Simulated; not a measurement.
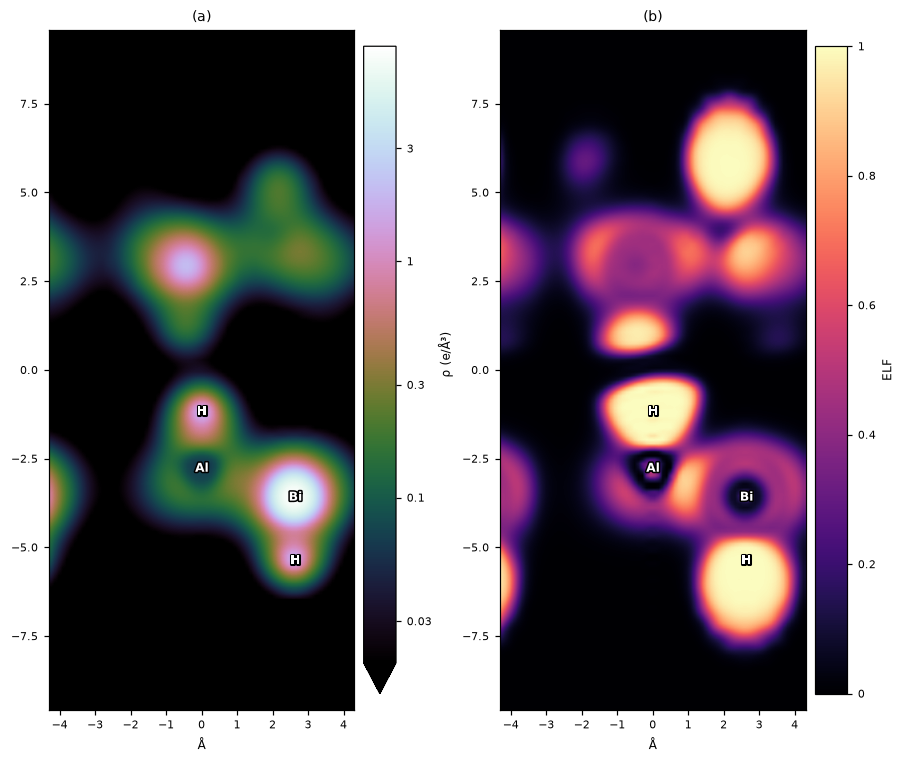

AlBiH₂ (slab). (a) valence electron density; (b) electron localisation function on the (110) plane of the calculation cell, a cut from vacuum to vacuum.

Method: DFT PBE+D3(BJ), scalar-relativistic, plane waves, PAW.

Input

```
crystal:
  lattice:
    - [4.5707521022, 0.0, 0.0]
    - [-2.2853760511, 3.9583874349, 0.0]
    - [0.0, 0.0, 25.8921327626]
  atoms:
    - { symbol: Al, position: [0.3333333333, 0.6666666667, 0.2742645723] }
    - { symbol: Bi, position: [0.6666666667, 0.3333333333, 0.2428310938] }
    - { symbol: H, position: [0.3333333333, 0.6666666667, 0.3358574769] }
    - { symbol: H, position: [0.6666666667, 0.3333333333, 0.1737979656] }
    - { symbol: Al, position: [0.7777777778, 0.5555555556, 0.5270852434] }
    - { symbol: Bi, position: [0.4444444444, 0.8888888889, 0.4956517649] }
    - { symbol: H, position: [0.7777777778, 0.5555555556, 0.588678148] }
    - { symbol: H, position: [0.4444444444, 0.8888888889, 0.4266186367] }
basis:
  ecutwfc: 420
kpoints:
  mp_grid: { grid: [6, 6, 1] }
hamiltonian:
  xc: pbe
  dispersion: d3bj
scf:
  occupations: { method: gaussian, width: 0.05 }
output:
  forces: true
  eigenvalues: true
  write_density: true
  write_potential: true
  elf: true
  volumetric_format: npy
efield:
  axis: 3
  dipole_correction: true
  ramp_width: 0.04
```

Run with:

```sh
dft run input.yaml --threads 1 --pin off --max-ram 3072MiB --backend cpu --events-out ev --progress --plain --runs-dir out
```

### Interpret the plot.

Atoms in the plane: Al, Bi and H.
Atoms just off the plane (Al, 0.8 Å away and Bi, 0.8 Å away) can leave unmarked features too.
Al–H (1.59 Å): ρ at the midpoint is about 0.45 e/Å³; the ELF peaks at about 1 in the valence shell of H, 0.5 Å from its nucleus, and is about 1 at the midpoint.
Bi–H (1.79 Å): the density is about 1.1 e/Å³ at the midpoint; the ELF climbs to about 1 towards the hydrogen.
Al–Bi (2.76 Å): the density is about 0.38 e/Å³ at the midpoint; the ELF is about 0.75 at the midpoint.
The density dies away to nearly zero in the vacuum.

Timing: the PBE+D3(BJ) single point behind this (8 atoms in its input) took 8.4 s of wall time on one thread of AMD EPYC 9R45 (Zen 5), with a peak memory of 0.62 GiB. The host was shared, and the program was a development build.
